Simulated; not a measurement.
**Geometry relaxation of C$_{6}$H$_{15}$GaO (part 2 of 2)**

C$_{6}$H$_{15}$GaO; RKS PBE0-D4/def2-SVP. The input holds or restrains some coordinates.

Geometry of the input (Å):
```
Ga -1.1964  -0.1702  -0.0548
C  0.6449  -1.1814  -0.6714
C  -2.0919  0.7519  -1.6398
C  -2.0592  -1.3640  1.3494
O  -0.1826  1.1244  0.9097
C  0.9362  0.6776  0.4352
C  1.5740  1.5126  -0.6495
C  1.8937  0.0841  1.4367
H  0.0725  -1.6381  -1.4977
H  1.6095  -0.9554  -1.1172
H  0.7940  -1.9708  0.0710
H  -1.3912  0.9692  -2.4507
H  -2.8826  0.1185  -2.0483
H  -2.5518  1.6945  -1.3341
H  -2.4831  -2.2646  0.9003
H  -1.3424  -1.6693  2.1151
H  -2.8720  -0.8327  1.8501
H  1.7768  2.4956  -0.2228
H  0.8737  1.6449  -1.4730
H  2.5067  1.0883  -1.0106
H  2.2829  0.9069  2.0379
H  1.3618  -0.5943  2.1005
H  2.7266  -0.4278  0.9643
```

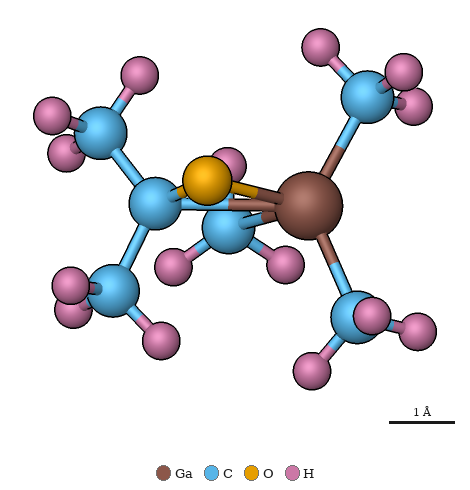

*The geometry at step 8 of the log (ball-and-stick view, seen at a tilt).*

**Trajectory as extended XYZ, continued**
```
23
Properties=species:S:1:pos:R:3:forces:R:3 step=4 energy=-60862.08945
Ga   -1.2341   -0.1312   -0.0215   -0.3604  -0.2923  -0.2273
C     0.5909   -1.1760   -0.6304    0.0690  -0.0413  -0.0043
C    -2.0534    0.7149   -1.6001    0.0203  -0.0105   0.0281
C    -2.0317   -1.3550    1.2933    0.0222   0.0398  -0.0091
O    -0.1755    1.1505    0.9116    0.2227   0.3721   0.2694
C     0.9440    0.6939    0.4393    0.1044  -0.0542  -0.0325
C     1.5690    1.5069   -0.6703   -0.0213  -0.0562   0.0213
C     1.8898    0.0874    1.4437   -0.0388   0.0148  -0.0492
H    -0.0618   -1.5681   -1.4388    0.0282   0.0245   0.0501
H     1.5392   -0.9670   -1.1401   -0.0103   0.0041   0.0108
H     0.7465   -1.9793    0.1048   -0.0034   0.0395  -0.0378
H    -1.3044    0.9749   -2.3641   -0.0203   0.0089   0.0065
H    -2.7968    0.0469   -2.0635    0.0078   0.0178  -0.0101
H    -2.5669    1.6407   -1.2958   -0.0064  -0.0122  -0.0344
H    -2.4293   -2.2619    0.8124   -0.0010  -0.0042   0.0059
H    -1.2863   -1.6538    2.0456   -0.0186  -0.0104   0.0040
H    -2.8603   -0.8498    1.8143    0.0029  -0.0367   0.0077
H     1.8157    2.4891   -0.2325    0.0036  -0.0120  -0.0022
H     0.8502    1.6789   -1.4821    0.0055   0.0062   0.0069
H     2.4867    1.0559   -1.0707   -0.0073   0.0057  -0.0041
H     2.2853    0.9253    2.0439   -0.0048  -0.0100  -0.0060
H     1.3501   -0.5849    2.1230    0.0062   0.0047   0.0010
H     2.7334   -0.4383    0.9781   -0.0004   0.0021   0.0052
23
Properties=species:S:1:pos:R:3:forces:R:3 step=5 energy=-60862.09136
Ga   -1.2359   -0.1242   -0.0173   -0.3586  -0.2761  -0.2104
C     0.5860   -1.1752   -0.6247    0.0914   0.0208  -0.0085
C    -2.0508    0.7188   -1.5992   -0.0159  -0.0003  -0.0060
C    -2.0273   -1.3539    1.2949   -0.0104   0.0106   0.0059
O    -0.1754    1.1582    0.9127    0.2784   0.3567   0.2490
C     0.9432    0.6971    0.4393    0.0561  -0.0857  -0.0366
C     1.5697    1.5037   -0.6731   -0.0179  -0.0272   0.0186
C     1.8876    0.0865    1.4413   -0.0231   0.0276  -0.0174
H    -0.0710   -1.5667   -1.4269   -0.0079  -0.0031  -0.0034
H     1.5319   -0.9690   -1.1395   -0.0079   0.0068   0.0064
H     0.7438   -1.9764    0.1099   -0.0021   0.0068   0.0044
H    -1.2965    1.0052   -2.3485   -0.0126   0.0026   0.0101
H    -2.7684    0.0371   -2.0838    0.0180   0.0187   0.0004
H    -2.5956    1.6295   -1.3021    0.0105  -0.0298  -0.0153
H    -2.4119   -2.2640    0.8089    0.0006  -0.0051   0.0028
H    -1.2847   -1.6498    2.0509    0.0000  -0.0033  -0.0014
H    -2.8658   -0.8656    1.8162    0.0064  -0.0173  -0.0056
H     1.8304    2.4827   -0.2359    0.0016  -0.0123  -0.0048
H     0.8477    1.6853   -1.4799    0.0052   0.0033   0.0072
H     2.4799    1.0438   -1.0806   -0.0097   0.0051   0.0033
H     2.2877    0.9226    2.0409   -0.0009  -0.0083  -0.0017
H     1.3467   -0.5832    2.1221    0.0055   0.0041  -0.0012
H     2.7288   -0.4427    0.9747   -0.0070   0.0054   0.0040
23
Properties=species:S:1:pos:R:3:forces:R:3 step=6 energy=-60862.09062 accepted=F
Ga   -1.2346   -0.1191   -0.0146   -0.3442  -0.2874  -0.2046
C     0.5843   -1.1740   -0.6245    0.1112   0.0302  -0.0029
C    -2.0432    0.7205   -1.6018   -0.0086   0.0187   0.0142
C    -2.0279   -1.3512    1.2941   -0.0176   0.0148   0.0031
O    -0.1701    1.1529    0.9251    0.3327   0.3316   0.2081
C     0.9496    0.6938    0.4446   -0.2623  -0.0227   0.0229
C     1.5579    1.4978   -0.6730    0.0701   0.0107  -0.0512
C     1.8914    0.0876    1.4433    0.0956  -0.0595   0.0374
H    -0.0725   -1.5646   -1.4272   -0.0098   0.0007  -0.0019
H     1.5282   -0.9585   -1.1391   -0.0087  -0.0252   0.0012
H     0.7460   -1.9764    0.1072    0.0027  -0.0061   0.0103
H    -1.2850    1.0115   -2.3451   -0.0082   0.0014   0.0003
H    -2.7536    0.0357   -2.0917    0.0105   0.0057  -0.0042
H    -2.5947    1.6284   -1.3092    0.0043  -0.0223  -0.0132
H    -2.4084   -2.2625    0.8075   -0.0025  -0.0081  -0.0024
H    -1.2867   -1.6450    2.0519    0.0061  -0.0036   0.0056
H    -2.8692   -0.8653    1.8131    0.0049  -0.0172  -0.0032
H     1.8283    2.4772   -0.2440    0.0034   0.0036   0.0108
H     0.8231    1.6783   -1.4679    0.0055   0.0068  -0.0036
H     2.4599    1.0346   -1.0938    0.0087   0.0148  -0.0115
H     2.2915    0.9216    2.0458   -0.0023   0.0056  -0.0140
H     1.3532   -0.5839    2.1249    0.0033   0.0076  -0.0180
H     2.7327   -0.4396    0.9747    0.0053  -0.0002   0.0166
23
Properties=species:S:1:pos:R:3:forces:R:3 step=7 energy=-60862.09204
Ga   -1.2368   -0.1196   -0.0144   -0.3606  -0.2825  -0.2116
C     0.5823   -1.1741   -0.6246    0.0996   0.0273   0.0052
C    -2.0498    0.7192   -1.5995   -0.0128   0.0033  -0.0065
C    -2.0265   -1.3537    1.2952   -0.0089   0.0030   0.0061
O    -0.1728    1.1609    0.9142    0.2780   0.3444   0.2420
C     0.9449    0.6969    0.4399   -0.0032  -0.0689  -0.0356
C     1.5700    1.5012   -0.6732   -0.0010  -0.0093  -0.0022
C     1.8881    0.0875    1.4414    0.0004  -0.0002   0.0004
H    -0.0771   -1.5661   -1.4245   -0.0090  -0.0008  -0.0034
H     1.5269   -0.9677   -1.1415   -0.0037   0.0012   0.0019
H     0.7415   -1.9738    0.1110   -0.0002  -0.0012   0.0049
H    -1.2938    1.0148   -2.3432   -0.0036   0.0025   0.0071
H    -2.7576    0.0330   -2.0914    0.0129   0.0060   0.0013
H    -2.6053    1.6240   -1.3057    0.0031  -0.0150  -0.0061
H    -2.4057   -2.2653    0.8073    0.0035  -0.0010  -0.0014
H    -1.2841   -1.6483    2.0518    0.0028  -0.0009  -0.0003
H    -2.8687   -0.8723    1.8165    0.0023  -0.0076  -0.0037
H     1.8367    2.4787   -0.2367    0.0019  -0.0055  -0.0002
H     0.8459    1.6867   -1.4769    0.0021   0.0023   0.0021
H     2.4768    1.0384   -1.0845   -0.0031   0.0017  -0.0001
H     2.2891    0.9232    2.0406   -0.0008  -0.0015  -0.0022
H     1.3474   -0.5813    2.1232    0.0028   0.0011  -0.0004
H     2.7288   -0.4425    0.9752   -0.0024   0.0016   0.0026
23
Properties=species:S:1:pos:R:3:forces:R:3 step=8 energy=-60862.09301
Ga   -1.2397   -0.1083   -0.0076   -0.3637  -0.2772  -0.2034
C     0.5726   -1.1719   -0.6221    0.1156   0.0515   0.0172
C    -2.0493    0.7219   -1.5981   -0.0498   0.0275  -0.0603
C    -2.0224   -1.3517    1.2972   -0.0281  -0.0227   0.0196
O    -0.1685    1.1714    0.9139    0.2871   0.3240   0.2306
C     0.9465    0.6987    0.4391   -0.0443  -0.0785  -0.0477
C     1.5751    1.4959   -0.6758    0.0125   0.0205  -0.0160
C     1.8870    0.0874    1.4405    0.0170  -0.0114   0.0226
H    -0.0965   -1.5628   -1.4139   -0.0119  -0.0074  -0.0151
H     1.5134   -0.9706   -1.1473   -0.0012  -0.0007  -0.0016
H     0.7340   -1.9692    0.1150    0.0003  -0.0125   0.0120
H    -1.2865    1.0630   -2.3170   -0.0334  -0.0115   0.0358
H    -2.7132    0.0130   -2.1221    0.0462   0.0366   0.0328
H    -2.6542    1.5979   -1.3094    0.0337  -0.0519  -0.0104
H    -2.3797   -2.2699    0.8039    0.0093   0.0130   0.0007
H    -1.2820   -1.6365    2.0599    0.0050   0.0061  -0.0045
H    -2.8794   -0.8914    1.8139    0.0118   0.0035  -0.0133
H     1.8588    2.4687   -0.2391   -0.0018  -0.0065  -0.0015
H     0.8484    1.6941   -1.4742    0.0026  -0.0027   0.0023
H     2.4729    1.0225   -1.0945   -0.0040  -0.0003   0.0035
H     2.2930    0.9224    2.0373   -0.0001   0.0022  -0.0010
H     1.3447   -0.5769    2.1253   -0.0007  -0.0011  -0.0013
H     2.7249   -0.4477    0.9752   -0.0020  -0.0005  -0.0011
23
Properties=species:S:1:pos:R:3:forces:R:3 step=9 energy=-60862.09356
Ga   -1.2404   -0.1045   -0.0057   -0.3659  -0.2765  -0.2032
C     0.5694   -1.1710   -0.6224    0.1110   0.0467   0.0167
C    -2.0512    0.7227   -1.5974   -0.0391   0.0235  -0.0520
C    -2.0212   -1.3493    1.2994   -0.0197  -0.0181   0.0141
O    -0.1663    1.1750    0.9125    0.2930   0.3208   0.2270
C     0.9478    0.6991    0.4383   -0.0532  -0.0848  -0.0486
C     1.5787    1.4936   -0.6772    0.0122   0.0198  -0.0106
C     1.8865    0.0857    1.4403    0.0151  -0.0077   0.0193
H    -0.1026   -1.5606   -1.4126   -0.0050  -0.0050  -0.0102
H     1.5093   -0.9711   -1.1498    0.0003  -0.0023  -0.0026
H     0.7310   -1.9686    0.1145   -0.0003  -0.0081   0.0082
H    -1.2881    1.0938   -2.3008   -0.0337  -0.0121   0.0335
H    -2.6868    0.0015   -2.1389    0.0388   0.0340   0.0304
H    -2.6846    1.5776   -1.3073    0.0320  -0.0456  -0.0101
H    -2.3669   -2.2719    0.8063    0.0070   0.0109   0.0015
H    -1.2826   -1.6250    2.0671    0.0023   0.0061  -0.0040
H    -2.8854   -0.8949    1.8089    0.0090   0.0040  -0.0096
H     1.8672    2.4650   -0.2407   -0.0017  -0.0026  -0.0008
H     0.8523    1.6950   -1.4749    0.0013  -0.0029   0.0009
H     2.4741    1.0163   -1.0965   -0.0016  -0.0009   0.0027
H     2.2947    0.9201    2.0363    0.0009   0.0026   0.0006
H     1.3424   -0.5767    2.1255   -0.0020  -0.0009  -0.0015
H     2.7228   -0.4520    0.9753   -0.0005  -0.0011  -0.0017
23
Properties=species:S:1:pos:R:3:forces:R:3 step=10 energy=-60862.09416
Ga   -1.2410   -0.1018   -0.0054   -0.3705  -0.2718  -0.2055
C     0.5660   -1.1698   -0.6277    0.1049   0.0308   0.0253
C    -2.0578    0.7226   -1.5957   -0.0295   0.0289  -0.0498
C    -2.0200   -1.3435    1.3043    0.0014  -0.0064   0.0021
O    -0.1629    1.1786    0.9069    0.2781   0.3233   0.2317
C     0.9498    0.6978    0.4354   -0.0087  -0.0736  -0.0498
C     1.5879    1.4908   -0.6782   -0.0022   0.0005   0.0016
C     1.8852    0.0820    1.4407   -0.0074  -0.0059  -0.0055
H    -0.1078   -1.5574   -1.4180    0.0017   0.0034   0.0008
H     1.5060   -0.9728   -1.1559    0.0022   0.0005   0.0002
H     0.7256   -1.9687    0.1089    0.0015  -0.0017  -0.0017
H    -1.2979    1.1458   -2.2739   -0.0584  -0.0251   0.0452
H    -2.6466   -0.0177   -2.1647    0.0404   0.0548   0.0345
H    -2.7375    1.5397   -1.2988    0.0477  -0.0615  -0.0261
H    -2.3474   -2.2750    0.8158    0.0017   0.0069   0.0069
H    -1.2850   -1.6007    2.0822   -0.0075   0.0033  -0.0058
H    -2.8952   -0.8938    1.7987    0.0061  -0.0020  -0.0036
H     1.8770    2.4614   -0.2407   -0.0013  -0.0002  -0.0002
H     0.8652    1.6932   -1.4790    0.0008  -0.0011  -0.0008
H     2.4835    1.0104   -1.0932    0.0004  -0.0005   0.0002
H     2.2958    0.9160    2.0357   -0.0012  -0.0005  -0.0004
H     1.3373   -0.5774    2.1256   -0.0007  -0.0009   0.0010
H     2.7198   -0.4597    0.9773    0.0005  -0.0011  -0.0005
23
Properties=species:S:1:pos:R:3:forces:R:3 step=11 energy=-60862.09450
Ga   -1.2405   -0.0998   -0.0051   -0.3681  -0.2815  -0.2027
C     0.5658   -1.1694   -0.6265    0.0976   0.0335   0.0029
C    -2.0595    0.7220   -1.5957   -0.0170   0.0207  -0.0336
C    -2.0187   -1.3402    1.3065    0.0010  -0.0006   0.0002
O    -0.1613    1.1807    0.9058    0.2828   0.3317   0.2288
C     0.9512    0.6990    0.4345   -0.0352  -0.1003  -0.0442
C     1.5900    1.4906   -0.6791    0.0037   0.0007   0.0015
C     1.8836    0.0784    1.4390    0.0075   0.0066   0.0056
H    -0.1072   -1.5534   -1.4194    0.0061   0.0007   0.0004
H     1.5070   -0.9720   -1.1524    0.0009  -0.0047  -0.0014
H     0.7231   -1.9710    0.1077   -0.0010   0.0055   0.0014
H    -1.3033    1.1679   -2.2622   -0.0411  -0.0184   0.0312
H    -2.6269   -0.0243   -2.1771    0.0280   0.0377   0.0264
H    -2.7588    1.5209   -1.2978    0.0330  -0.0407  -0.0185
H    -2.3421   -2.2748    0.8213    0.0017   0.0060   0.0034
H    -1.2849   -1.5916    2.0871   -0.0049   0.0019  -0.0026
H    -2.8963   -0.8910    1.7966    0.0021  -0.0023   0.0004
H     1.8791    2.4616   -0.2425   -0.0005   0.0023   0.0006
H     0.8679    1.6923   -1.4806   -0.0003  -0.0002  -0.0013
H     2.4857    1.0094   -1.0930    0.0016   0.0000  -0.0007
H     2.2960    0.9100    2.0361    0.0025   0.0004   0.0030
H     1.3333   -0.5808    2.1222   -0.0009   0.0011  -0.0016
H     2.7170   -0.4647    0.9751    0.0006  -0.0001   0.0008
23
Properties=species:S:1:pos:R:3:forces:R:3 step=12 energy=-60862.09480
Ga   -1.2401   -0.1001   -0.0058   -0.3684  -0.2729  -0.2049
C     0.5649   -1.1680   -0.6338    0.1054   0.0222   0.0313
C    -2.0623    0.7213   -1.5944   -0.0063   0.0079  -0.0114
C    -2.0183   -1.3353    1.3106    0.0046  -0.0001  -0.0052
O    -0.1593    1.1808    0.9027    0.2776   0.3257   0.2324
C     0.9528    0.6963    0.4335   -0.0350  -0.0678  -0.0554
C     1.5940    1.4867   -0.6795    0.0098   0.0079  -0.0035
C     1.8830    0.0768    1.4406    0.0051  -0.0147  -0.0007
H    -0.1065   -1.5496   -1.4291    0.0002   0.0043   0.0044
H     1.5080   -0.9724   -1.1572   -0.0010   0.0000   0.0041
H     0.7190   -1.9702    0.1003    0.0026  -0.0044  -0.0057
H    -1.3134    1.2021   -2.2428   -0.0113  -0.0070   0.0114
H    -2.5974   -0.0320   -2.1950    0.0073   0.0100   0.0078
H    -2.7902    1.4917   -1.2942    0.0091  -0.0114  -0.0056
H    -2.3392   -2.2733    0.8310   -0.0005  -0.0008  -0.0004
H    -1.2858   -1.5802    2.0941    0.0015  -0.0014   0.0029
H    -2.8974   -0.8847    1.7964   -0.0013   0.0010   0.0010
H     1.8795    2.4592   -0.2442    0.0010   0.0017   0.0006
H     0.8742    1.6850   -1.4839    0.0009   0.0001  -0.0002
H     2.4920    1.0062   -1.0893    0.0008   0.0007  -0.0011
H     2.2950    0.9084    2.0379   -0.0024   0.0007  -0.0028
H     1.3307   -0.5813    2.1233    0.0000  -0.0008   0.0004
H     2.7169   -0.4676    0.9790    0.0004  -0.0008   0.0007
```

**Results in brief**

| quantity | value |
| --- | --- |
| outcome | converged under the restraints of the input |
| total energy | −60862.0948 eV |
| mean-field energy | −60861.5689 eV |
| dispersion energy | −0.5259 eV |
| SCF solution under orbital rotations | stable |
| largest force (length of the vector) at the end, held atoms and coordinates included | 0.502 eV/Å |
| dipole moment | 2.36 D |
| wall time | 18 s (CPU time 34 s) |
| peak memory | 1.1 GiB |

Hardware used: one NVIDIA H100 GPU, with 4 threads of AMD EPYC 7R13. The host and GPU were shared, and the program was a development build.
